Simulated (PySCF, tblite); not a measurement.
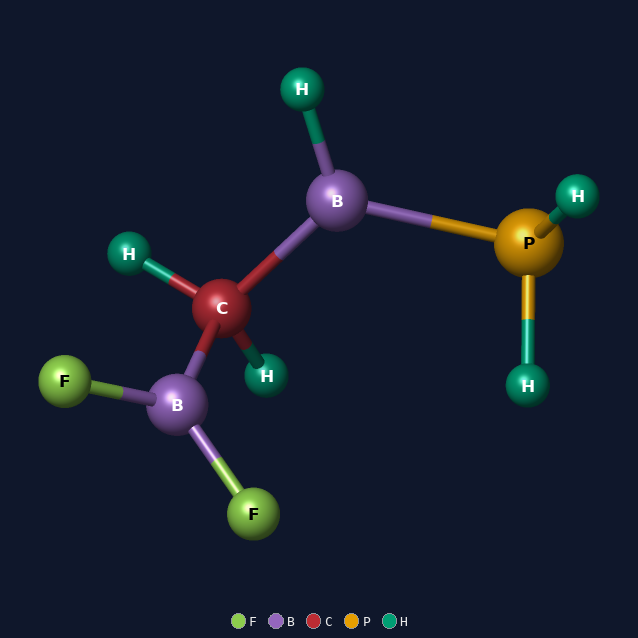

Ball-and-stick drawing of a structure.

The computed structure is the end point of a GFN2-xTB optimisation. A GFN2-xTB frequency run at this geometry shows a minimum.

What does the picture show?

Formula CH5B2F2P. Its SMILES string is `FB(F)CBP`. It has no ring. Among its groups: B–H bond. This geometry has C1 symmetry. Coordination: 2 B trigonal planar; 1 C tetrahedral; 1 P trigonal pyramidal.

More results for the same structure follow; atom numbers are the same in all pictures, views and colours differ.

**Shape**

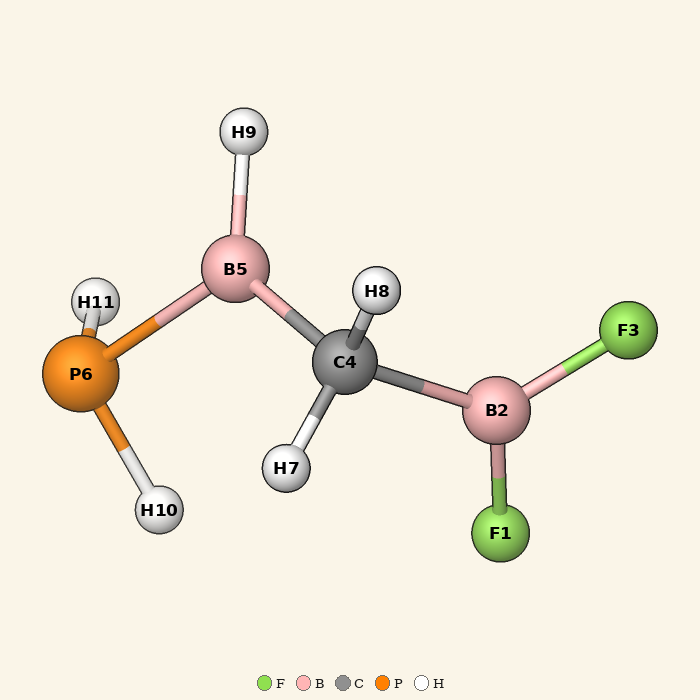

The atoms are numbered. A GFN2-xTB frequency run at this geometry shows a minimum.

Which atoms are bonded, and how long are the bonds?

```
  bond  length (Å)   order
 F1–B2       1.321  single
 B2–F3       1.318  single
 B2–C4       1.570  single
 C4–B5       1.586  single
 C4–H7       1.091  single
 C4–H8       1.088  single
 B5–P6       1.864  single
 B5–H9       1.171  single
P6–H10       1.381  single
P6–H11       1.381  single
```

**NMR shielding**

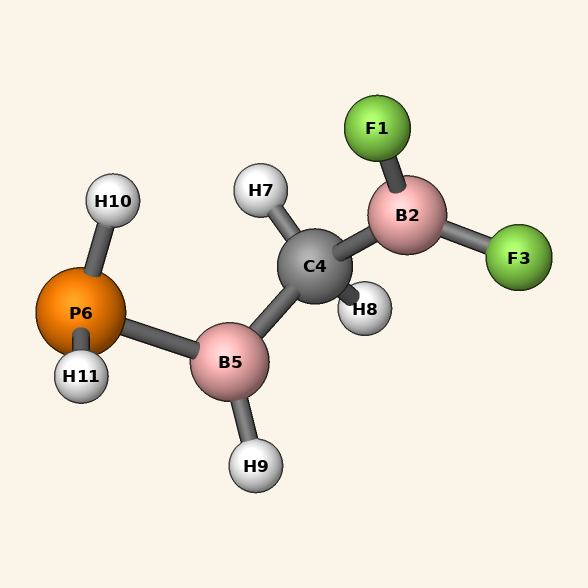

A GFN2-xTB frequency run at this geometry shows a minimum. Method: GIAO PBE0/pcSseg-1 NMR shielding, non-relativistic, gas phase (PySCF 2.14.0). Principal shieldings σ11 ≤ σ22 ≤ σ33, span Ω = σ33 − σ11, skew κ = 3(σiso − σ22)/Ω.

Give the shielding tensors of the C atoms.

| atom | σ11 | σ22 | σ33 | σiso | Ω | κ |
| --- | --- | --- | --- | --- | --- | --- |
| C4 | 111.5 | 164.6 | 200.7 | 158.9 | 89.2 | −0.19 |

Shieldings and span in ppm.

**Quadrupole coupling**

A GFN2-xTB frequency run at this geometry shows a minimum. Electric field gradients from the ground-state density, PBE0/pcSseg-1 (PySCF 2.14.0), non-relativistic apart from any core potentials.

Give the largest field-gradient component, the quadrupole coupling constant and the asymmetry for 11B at B2 (Q = 40.59 mb), 11B at B5 (Q = 40.59 mb).

```csv
atom,V_zz (a.u.),e²qQ/h (MHz),η
B2,0.362,3.45,0.58
B5,0.537,5.12,0.14
```

**Electronic properties**

A GFN2-xTB frequency run at this geometry shows a minimum. Level of theory: PBE0/pcSseg-1, gas phase (PySCF 2.14.0).

**What is the HOMO energy (Kohn–Sham orbital)?**

−7.68 eV.

**Give the dipole moment at this level.**

0.74 D.

**What is the LUMO energy (Kohn–Sham orbital)?**

−1.84 eV.

The geometry is semi-empirical. Around B, P such bond lengths and angles can be off by a tenth of an ångström or more and by several degrees, and values that hang on the shape move with them.

Wall times with 11 atoms in the input: PBE0/pcSseg-1 NMR shielding in PySCF, 42 s, on one thread of Intel Xeon at 2.5 GHz. The times give a sense of scale. The hosts were shared, so the times are rough.
